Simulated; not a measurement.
# Moving the knobs of a GW run on SnTe (puckered monolayer (GeS type))

Aim: change settings of a G0W0 run on SnTe (puckered monolayer (GeS type)) and see what moves.

Calculated with an electronic-structure code; G0W0 on PBE, plane waves, PAW.

In doubt: GW ran without a cut-off Coulomb interaction for the vacuum (step 4), so the values of those runs are not to be relied on.

## (1) Starting point

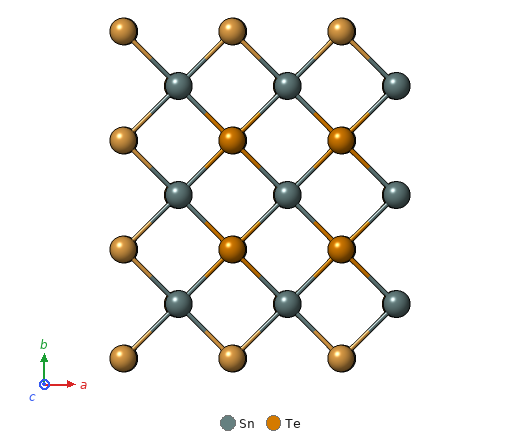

The cell as given, from above (tin teal, tellurium orange). 2×2×1 cells are drawn. Some periodic images of atoms are drawn too.

The cell holds 4 atoms: 2 Sn and 2 Te. Cell: a = 4.559 Å, b = 4.562 Å, c = 29.500 Å, α = 90.0°, β = 90.0°, γ = 90.0°. Vacuum lies along c.

The structure was relaxed with PBE. The runs that relaxed it are not among those shown. Spin-orbit coupling is left out unless a step names it. The default PAW set here is soft_2. Its files were made with PBE. The Coulomb interaction is cut off across the vacuum.

## (2) The base run: 4×4×1 mesh, 747 empty bands, screening to 66 eV

G0W0 replaces the xc potential by the self-energy, built once from these orbitals. Only a window of levels is corrected, while the sums run over the empty bands that the input names.

Contents of input.yaml:

```yaml
crystal:
  lattice:
    - [4.5594486497, 0.0, 0.0]
    - [0.0, 4.5616783254, 0.0]
    - [0.0, 0.0, 29.5]
  atoms:
    - { symbol: Sn, position: [0.0553144511, 0.0, 0.5452180727] }
    - { symbol: Te, position: [0.5446855489, 0.5, 0.5535172982] }
    - { symbol: Sn, position: [0.5553144511, 0.5, 0.4547819273] }
    - { symbol: Te, position: [0.0446855489, 0.0, 0.4464827018] }
  periodic: [true, true, false]
kpoints:
  mp_grid: { grid: [4, 4, 1] }
hamiltonian:
  xc: pbe
scf:
  occupations: { method: fixed }
gw:
  n_empty_bands: 747
  ecut_chi: 66.0
  qp_bands: [v2, c2]
  qp_kpoints: band_edges
  screening: { model: contour_deformation }
```

The run is started by

```
> dft run input.yaml --threads 3 --pin off --max-ram 92160MiB --backend cuda --events-out ev --progress --plain --runs-dir out --devices 1 --max-vram 13GiB
```

Numbers of over 12 decimals in the logs are rounded to 6 here.

What it wrote:

```text
GPUs: using 1 of 1 available (devices: 1).
Engine: dft, x86_64-unknown-linux-gnu
Pseudopotentials: kind: paw
Pseudopotential: Sn, paw, valence charge 14, recommended cutoff 420 eV (normal), Sn.paw
Pseudopotential: Te, paw, valence charge 16, recommended cutoff 420 eV (normal), Te.paw
Functional definition: PBE
  parameter kappa = 0.804
  parameter beta = 0.066725
  exchange = pbe_x(kappa = kappa, mu = beta*pi^2/3)
  correlation = pbe_c(beta = beta)
device memory: the entry about to start is reckoned to put 4.5 GiB on a device that reports 60.1 GiB free (of which the cap on the GPU budget leaves the run 13.0 GiB)
GPU FFT provider: cuFFT
GPU libraries: cuBLAS 13.8.2, cuFFT 12.4.0, cuSOLVER 12.3.4
Crystal: 4 atoms, lattice volume = 613.563 Å³
Basis set: ecut = 420 eV, 11979 PW (Γ)
Bands: 36, of which v1, the nominal top of the filled ones, is band 30 counted from 1 (29 counted from 0)
Symmetry: 4 space group operations
Space group: Pmn21 (ITA 31), of the structure as read, at distance tolerance 8.5e-5 Å
k-points: 9 of 16 (time reversal used)
Non-local potential: Sn, projectors of the file, l = 0: 2, l = 1: 2, l = 2: 2, l = 3: 2
Non-local potential: Te, projectors of the file, l = 0: 2, l = 1: 2, l = 2: 2, l = 3: 2
PAW form: soft (Blöchl's): semilocal exchange-correlation on the pseudo side does not see the compensation charge
PAW one-centre angular grid: Sn, 590 points (default); XC on 64 Gauss nodes
PAW one-centre angular grid: Te, 590 points (default); XC on 64 Gauss nodes
Initial density: superposition of atomic densities (neutral atoms: chi_scale 0, normalization atom), corrected by the library's trained network
Initial wavefunctions: pseudopotential atomic-orbital guess
GPU buffer pool allocated for 204800 grid points (all kernels)
GPU transforms: local potential and band sums: pruned to the plane-wave sphere, on 32×32×200
Functional: x = pbe(κ = 0.804, μ = 0.219515), c = pbe(β = 0.066725)
SCF iter   1: F=—  HF=-26009.274633 eV  |F-HF|=—  |Δ(HF+E_count)|=         —  Δρ=8.22e-4  dr2=3.65e-2  ethr=1.77e-3  ⟨swp⟩=8.1  Hψ=1411  notcnv=0  defer=30
preconditioner: auto → Resta (q_TF=auto, 1.852 Å⁻¹)  ε∞=1.8  [insulator: Δε(μ)=1.462 eV  Ē_g=7.572 eV  n_scr=60 (ndim 8)  ℏωp=6.7 eV  f_vac=0.748  ε∞_Penn≈1.8  vacuum switching on, ρ_ref=4.2e-3 e/Å³]
SCF iter   2: F=—  HF=-26009.264291 eV  |F-HF|=—  |Δ(HF+E_count)|=   1.03e-2  Δρ=5.13e-4  dr2=3.05e-3  ethr=6.08e-5  ⟨swp⟩=5.1  Hψ=905  notcnv=0  defer=37
SCF iter   3: F=—  HF=-26009.264159 eV  |F-HF|=—  |Δ(HF+E_count)|=   1.32e-4  Δρ=2.10e-4  dr2=8.67e-4  ethr=5.08e-6  ⟨swp⟩=3.7  Hψ=687  notcnv=0  defer=37
SCF iter   4: F=—  HF=-26009.264326 eV  |F-HF|=—  |Δ(HF+E_count)|=   1.67e-4  Δρ=6.22e-5  dr2=5.88e-5  ethr=1.44e-6  ⟨swp⟩=3.0  Hψ=454  notcnv=0  defer=37
[...]
E_aug_tail   = -0.000388  (compensation charges beyond the density's cutoff)
  E_ewald      = 38423.219483
  E_smearing   = -0.000000  (= −TS)
  E_closure    = -0.000000  (closes the sum)
  Σ components = -26009.264331   (vs F -26009.264331, Δ=0.00e0)
--- Band table (eV; the first three rows and the last of 9) ---
  k-point 0: bands = [... 26 lower, -7.1155, -5.9908, -5.9781, -5.1977, -2.7527, -1.2036 (-1.2036°), -0.5580 (-0.5585°), -0.5478 (-0.5509°), ... 2 higher]
  k-point 1: bands = [... 26 lower, -6.4020, -5.6317, -5.3709, -4.8779, -2.8157, -2.2927, -2.2278, -1.3089 (-1.3089°), ... 2 higher]
  k-point 2: bands = [... 26 lower, -5.6029, -5.6029, -4.5613, -4.5613, -3.0575, -3.0575, -3.0284, -3.0284, ... 2 higher]
  k-point 8: bands = [... 26 lower, -7.4980, -7.4980, -6.0648, -6.0648, -1.3992, -1.3992, -0.6972, -0.6972, ... 2 higher]
  ° read free of the cell's end (the report's vacuum.weakly_bound_levels)
--- G₀W₀: contour deformation, 6 samples at zero and on the imaginary axis and 1 off it, 16 q-points, 747 empty bands' worth ---
  eigenvalues of the whole cell's RPA ε∞ on this k-mesh (on a slab, of 1 + 4πα/V) = 1.1898, 7.7723, 7.7740; static W/v taken at q = 0 is 0.344746
  bands read: the sum over 777 bands ends inside a degenerate multiplet in 5 slots, whose members it reads at an even weight; the widest, k=2: bands 777 to 778 (counted from 1) at 1/2 each
  gw.qp_kpoints: band_edges: 6 of 9 stored k-points solved, in 1 pass; an edge of the gap read off the rows below is read off those points alone
    valence top: of the k-points left out ik 7 came nearest to being solved in a further pass, in band 30 (counted from 1, as in the quasiparticle table): it holds the edge there only if its correction is more favourable than any solved in that band by at least 1.324 eV; those differ by 0.110 eV
    conduction bottom: of the k-points left out ik 5 came nearest to being solved in a further pass, in band 32 (counted from 1, as in the quasiparticle table): it holds the edge there only if its correction is more favourable than any solved in that band by at least 1.072 eV; those differ by 0.209 eV
    ik  band        ε_KS         Σx   Σc(E_QP)       V_xc       Z   E_QP_lin       E_QP  E_QP is
     0    29     -5.9781   -14.9178     1.7757   -12.8510  0.6603    -6.2760    -6.2692  root
     0    30     -5.1977   -14.8828     1.4154   -13.1531  0.6807    -5.5179    -5.5120  root
     0    31     -2.7527    -6.0648    -3.2623    -9.4245  0.7049    -2.6549    -2.6554  root
     0    32     -1.2036    -5.0115    -3.7108    -8.6928  0.7076    -1.2331    -1.2332  root
     1    29     -5.3709   -14.6751     1.3177   -13.0446  0.6780    -5.6895    -5.6836  root
     1    30     -4.8779   -14.2907     0.6108   -13.4661  0.6894    -5.0939    -5.0917  root
     1    31     -2.8157    -5.8628    -3.2702    -9.2318  0.7075    -2.7164    -2.7169  root
     1    32     -2.2927    -8.4941    -3.3785   -12.0521  0.6923    -2.1113    -2.1131  root
[...]
6    29     -4.5656   -13.2747     0.1791   -12.8912  0.6959    -4.7719    -4.7700  root
     6    30     -4.5656   -13.2747     0.1791   -12.8912  0.6959    -4.7719    -4.7700  root
     6    31     -3.0577    -8.6083    -3.0491   -11.8012  0.6939    -2.9129    -2.9139  root
     6    32     -3.0577    -8.6083    -3.0491   -11.8012  0.6939    -2.9129    -2.9139  root
[key lines of the parts left out:]
SCF converged after 7 iterations
Free energy (F): -26009.264331 eV
Fermi energy:    -4.535795 eV
```

Run time: 46 s. Hardware: 1 × NVIDIA H100 80GB HBM3 (shared by 6 runs) with 3 threads of AMD EPYC 7R13 (Zen 3), shared host; peak memory 3.4 GiB.

This step gave:

* bands summed: 777
* plane waves in the screening matrix: 731
* q-points in the mesh: 16
* G0W0 gap on the mesh: 1.843 eV
* k of the valence top: 0.25, 0.25, 0
* k of the conduction bottom: 0, -0.5, 0
* starting gap on the mesh: 1.476 eV
* Z at the valence top: 0.6907
* Z at the conduction bottom: 0.6948
* least direct G0W0 gap on the computed points: 1.851 eV

The gap on the mesh goes from 1.48 eV to 1.84 eV, a correction of +0.37 eV. Between the two edge states, bare exchange in place of the xc potential would open the gap by 4.12 eV, and correlation takes back 3.76 eV.

## (3) Variant: taller cell

The cell differs from the one that the last finished run ended in (c 29.500 → 41.500 Å).

Contents of input.yaml:

```yaml
crystal:
  lattice:
    - [4.5594486497, 0.0, 0.0]
    - [0.0, 4.5616783254, 0.0]
    - [0.0, 0.0, 41.5]
  atoms:
    - { symbol: Sn, position: [0.0553144511, 0.0, 0.5321429674] }
    - { symbol: Te, position: [0.5446855489, 0.5, 0.5380424168] }
    - { symbol: Sn, position: [0.5553144511, 0.5, 0.4678570326] }
    - { symbol: Te, position: [0.0446855489, 0.0, 0.4619575832] }
  periodic: [true, true, false]
kpoints:
  mp_grid: { grid: [4, 4, 1] }
hamiltonian:
  xc: pbe
scf:
  occupations: { method: fixed }
gw:
  n_empty_bands: 1050
  ecut_chi: 66.0
  qp_bands: [v2, c2]
  qp_kpoints: band_edges
  screening: { model: contour_deformation }
```

What it wrote:

```text
GPUs: using 1 of 1 available (devices: 1).
[...]
GPU FFT provider: cuFFT
GPU libraries: cuBLAS 13.8.2, cuFFT 12.4.0, cuSOLVER 12.3.4
Crystal: 4 atoms, lattice volume = 863.148 Å³
Basis set: ecut = 420 eV, 16891 PW (Γ)
Bands: 36, of which v1, the nominal top of the filled ones, is band 30 counted from 1 (29 counted from 0)
[... 1 set-up line as in the run before ...]
[...]
k-points: 9 of 16 (time reversal used)
[...]
GPU buffer pool allocated for 294912 grid points (all kernels)
[...]
SCF iter   1: F=—  HF=-26009.276113 eV  |F-HF|=—  |Δ(HF+E_count)|=         —  Δρ=7.01e-4  dr2=3.67e-2  ethr=1.77e-3  ⟨swp⟩=7.7  Hψ=1361  notcnv=0  defer=29
[...]
SCF iter   7: F=-26009.264326 eV  HF=-26009.264326 eV  |F-HF|=1.97e-8  |Δ(HF+E_count)|=   3.48e-7  Δρ=3.09e-6  dr2=6.59e-8  ethr=1.67e-10  ⟨swp⟩=20.2  Hψ=2041  notcnv=0
SCF 1 converged in 7 iterations: F = -26009.264326 eV  dr2 = 6.59e-8
[...]
NSCF: frozen V_eff on 9 k-points
[...]
WARN: eigensolver did not converge (k=2): 2 band(s) unlocked after 6 eigensolves, warm-restarted (20 sweeps on the last) at ethr=1.63e-11 eV (storage-precision floor; scheduled 1.00e-12 eV) (lowest unlocked band 1083, counted from 0; max residual 9.08e-5 eV among the unlocked bands, 9.08e-5 eV over every band; other slots of this pass that fall short are told together in one closing line; warning suppressed until the next SCF loop or pass starts)
G₀W₀ screening: q 1/9
[... further progress lines ...]
SCF converged after 7 iterations
Free energy (F): -26009.264326 eV
[...]
° read free of the cell's end (the report's vacuum.weakly_bound_levels)
[...]
band pass: the eigensolver left bands unlocked in 1 slot; of largest residual, k=2: 1 band unlocked, the lowest band 1084 (counted from 1), max residual 9.08e-5 eV over all its bands; `*` marks the rows of those k-points, and any row can be off: every row's sums read bands of every k-point
[...]
0    29     -5.9783   -14.9178     1.7732   -12.8509  0.6602    -6.2787    -6.2718  root
     0    30     -5.1978   -14.8828     1.4132   -13.1530  0.6806    -5.5204    -5.5144  root
     0    31     -2.7528    -6.0648    -3.2639    -9.4246  0.7049    -2.6565    -2.6570  root
     0    32     -1.2038    -5.0115    -3.7119    -8.6928  0.7076    -1.2344    -1.2345  root
     1    29     -5.3711   -14.6751     1.3155   -13.0446  0.6780    -5.6919    -5.6859  root
     1    30     -4.8780   -14.2907     0.6080   -13.4660  0.6893    -5.0969    -5.0946  root
     1    31     -2.8158    -5.8629    -3.2717    -9.2319  0.7075    -2.7180    -2.7185  root
     1    32     -2.2928    -8.4941    -3.3809   -12.0521  0.6923    -2.1140    -2.1157  root
     2    29     -4.5614   -13.2874     0.1828   -12.8965  0.6958    -4.7715    -4.7695  root *
     2    30     -4.5614   -13.2874     0.1828   -12.8965  0.6958    -4.7715    -4.7695  root *
     2    31     -3.0576    -8.7276    -3.0150   -11.8825  0.6948    -2.9168    -2.9178  root *
     2    32     -3.0576    -8.7276    -3.0150   -11.8825  0.6948    -2.9168    -2.9178  root *
[...]
6    29     -4.5658   -13.2746     0.1765   -12.8911  0.6959    -4.7747    -4.7727  root
     6    30     -4.5658   -13.2746     0.1765   -12.8911  0.6959    -4.7747    -4.7727  root
     6    31     -3.0578    -8.6083    -3.0515   -11.8012  0.6939    -2.9154    -2.9164  root
     6    32     -3.0578    -8.6083    -3.0515   -11.8012  0.6939    -2.9154    -2.9164  root
[key lines of the parts left out:]
Fermi energy:    -4.535917 eV
```

It took 84 s on 1 × NVIDIA H100 80GB HBM3 (shared by 6 runs) with 3 threads; peak memory 5.4 GiB.

The G0W0 gap on the mesh is 1.843 eV.

Against the base:

```tsv
setting	base	variant
empty bands	747	1050
cell height (Å)	29.5	41.5
```

```tsv
quantity	variant	base
starting gap on the mesh	1.475	1.476
G0W0 gap on the mesh	1.843	1.843
least direct G0W0 gap on the computed points	1.852	1.851
Z at the valence top	0.691	0.691
Z at the conduction bottom	0.695	0.695
```

## (4) Variant: repeated sheets, Coulomb interaction not cut

The cell differs from the one that the last finished run ended in (c 41.500 → 27.200 Å).

Contents of input.yaml:

```yaml
crystal:
  lattice:
    - [4.5594486497, 0.0, 0.0]
    - [0.0, 4.5616783254, 0.0]
    - [0.0, 0.0, 27.2]
  atoms:
    - { symbol: Sn, position: [0.0553144511, 0.0, 0.5490416598] }
    - { symbol: Te, position: [0.5446855489, 0.5, 0.5580426579] }
    - { symbol: Sn, position: [0.5553144511, 0.5, 0.4509583402] }
    - { symbol: Te, position: [0.0446855489, 0.0, 0.4419573421] }
  periodic: [true, true, true]
kpoints:
  mp_grid: { grid: [4, 4, 1] }
hamiltonian:
  xc: pbe
scf:
  occupations: { method: fixed }
gw:
  n_empty_bands: 688
  ecut_chi: 66.0
  qp_bands: [v2, c2]
  qp_kpoints: band_edges
  screening: { model: contour_deformation }
```

What it wrote:

```text
GPUs: using 1 of 1 available (devices: 1).
[...]
GPU FFT provider: cuFFT
GPU libraries: cuBLAS 13.8.2, cuFFT 12.4.0, cuSOLVER 12.3.4
Crystal: 4 atoms, lattice volume = 565.726 Å³
Basis set: ecut = 420 eV, 11067 PW (Γ)
Bands: 36, of which v1, the nominal top of the filled ones, is band 30 counted from 1 (29 counted from 0)
[... 1 set-up line as in the run before ...]
[...]
k-points: 9 of 16 (time reversal used)
[...]
GPU buffer pool allocated for 196608 grid points (all kernels)
[...]
SCF iter   1: F=—  HF=-26009.273422 eV  |F-HF|=—  |Δ(HF+E_count)|=         —  Δρ=8.60e-4  dr2=3.57e-2  ethr=1.77e-3  ⟨swp⟩=5.8  Hψ=1174  notcnv=0  defer=28
[...]
SCF iter   7: F=-26009.264336 eV  HF=-26009.264336 eV  |F-HF|=5.22e-8  |Δ(HF+E_count)|=   3.30e-7  Δρ=2.87e-6  dr2=6.31e-8  ethr=1.67e-10  ⟨swp⟩=13.8  Hψ=1586  notcnv=0
SCF 1 converged in 7 iterations: F = -26009.264336 eV  dr2 = 6.31e-8
[...]
G₀W₀ screening: q 1/9
[... further progress lines ...]
SCF converged after 7 iterations
Free energy (F): -26009.264336 eV
[...]
Internal energy: -26009.264336 eV  (E = F + TS)
E sigma→0 (E₀):  -26009.264336 eV
Fermi energy:    -1.564445 eV
[...]
--- Band table (eV; the first three rows and the last of 9) ---
  k-point 0: bands = [... 26 lower, -4.1441, -3.0195, -3.0068, -2.2264, 0.2186, 1.7677, 2.4123, 2.4186, ... 2 higher]
  k-point 1: bands = [... 26 lower, -3.4307, -2.6604, -2.3996, -1.9066, 0.1556, 0.6787, 0.7436, 1.6624, ... 2 higher]
  k-point 2: bands = [... 26 lower, -2.6315, -2.6315, -1.5899, -1.5899, -0.0861, -0.0861, -0.0571, -0.0571, ... 2 higher]
  k-point 8: bands = [... 26 lower, -4.5267, -4.5267, -3.0935, -3.0935, 1.5721, 1.5721, 2.2742, 2.2742, ... 2 higher]
[...]
0    29     -3.0068   -14.9345     1.8176   -12.8510  0.6633    -3.2775    -3.2727  root
     0    30     -2.2264   -14.9314     1.4726   -13.1530  0.6838    -2.5372    -2.5321  root
     0    31      0.2186    -6.0212    -3.3025    -9.4243  0.7081     0.3196     0.3191  root
     0    32      1.7677    -5.0115    -3.7332    -8.6928  0.7112     1.7160     1.7158  root
     1    29     -2.3996   -14.7184     1.3726   -13.0446  0.6812    -2.7057    -2.7007  root
     1    30     -1.9066   -14.3150     0.6595   -13.4661  0.6927    -2.0976    -2.0960  root
     1    31      0.1556    -5.8162    -3.3116    -9.2317  0.7108     0.2599     0.2594  root
     1    32      0.6787    -8.4932    -3.3961   -12.0522  0.6958     0.8429     0.8416  root
[...]
6    29     -1.5943   -13.3144     0.2345   -12.8912  0.6994    -1.7844    -1.7829  root
     6    30     -1.5943   -13.3144     0.2345   -12.8912  0.6994    -1.7844    -1.7829  root
     6    31     -0.0863    -8.5961    -3.0721   -11.8012  0.6974     0.0475     0.0467  root
     6    32     -0.0863    -8.5961    -3.0721   -11.8012  0.6974     0.0475     0.0467  root
```

Wall time 58 s (1 × NVIDIA H100 80GB HBM3 (shared by 6 runs) with 3 threads); peak memory 3 GiB; 86 s of CPU time.

Against the base:

```tsv
setting	base	variant
empty bands	747	688
cell height (Å)	29.5	27.2
Coulomb cut-off	across the vacuum	none
```

```tsv
quantity	variant	base
starting gap on the mesh	1.475	1.476
G0W0 gap on the mesh	1.812	1.843
least direct G0W0 gap on the computed points	1.827	1.851
Z at the valence top	0.694	0.691
Z at the conduction bottom	0.697	0.695
```

## (5) Results

```
base                                         : 1.84 eV, 46 s
taller cell                                  : 1.84 eV, 84 s
repeated sheets, Coulomb interaction not cut : 1.81 eV, 58 s
```

What this shows: Taller cell: the gap moves by +0.0004 eV. The variant differs from the base in empty bands and cell height together, so the change can't be laid to one of them. Repeated sheets, Coulomb interaction not cut: the gap moves by −0.03 eV; such settings are too crude to quote. The variant differs from the base in empty bands, cell height and Coulomb cut-off together, so the change can't be laid to one of them. All runs here use a coarse mesh and modest cutoffs; they test settings and are not final values. The mesh in the plane is coarse for a sheet; gap and any exciton binding can still move on denser ones. The many-body steps are scalar-relativistic: spin-orbit coupling is not in them.

[Paths, hosts, dates, memory and timing lines, banners, echoed tables and standing remarks are left out of the program output.]

[Logs are printed without paths, hosts, clocks, repeated set-up lines and the standing remarks that a program may print on its own settings, such as how far it seeks lower states.]

[Runs of the session that timed out or met a known fault of the program may be left out.]

[Cells called generated may have been cut or substituted from an entry of the Crystallography Open Database or the Materials Project.]

[Hosts, paths, dates, database ids (printed as entryN), source tags and the programs' standing remarks are cut or masked in the printed files.]
